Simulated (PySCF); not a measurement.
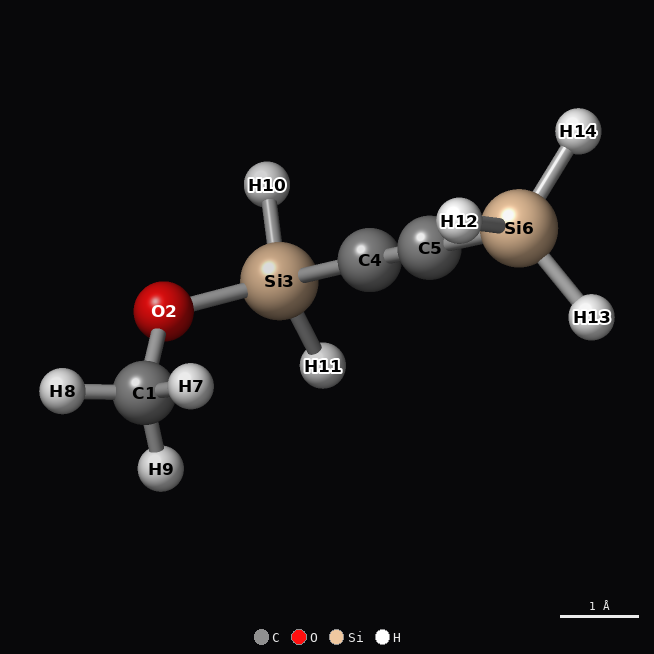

The view is orthographic, and the bar gives the scale. The computed structure is the end point of a PBE0-D3(BJ)/def2-SVP optimisation. No frequency run is at hand to confirm it as a minimum.

Give an XYZ file in the frame of the picture: x to the right, y up, z towards the viewer, origin at the mean of the atomic positions.

```xyz
14
C3H8OSi2
C   -2.33  -1.22  -0.34
O   -2.08  -0.16  -1.23
Si  -0.58   0.23  -1.81
C    0.59   0.51  -0.42
C    1.37   0.67   0.52
Si   2.53   0.92   1.92
H   -1.73  -1.13   0.58
H   -3.40  -1.19  -0.06
H   -2.12  -2.20  -0.80
H   -0.74   1.48  -2.59
H   -0.02  -0.86  -2.65
H    1.75   1.02   3.19
H    3.47  -0.24   2.00
H    3.30   2.18   1.70
```

Cost: the PBE0-D3(BJ)/def2-SVP geometry optimisation behind this (14 atoms in its input) needed 46 s of wall time on one thread (processor not recorded).
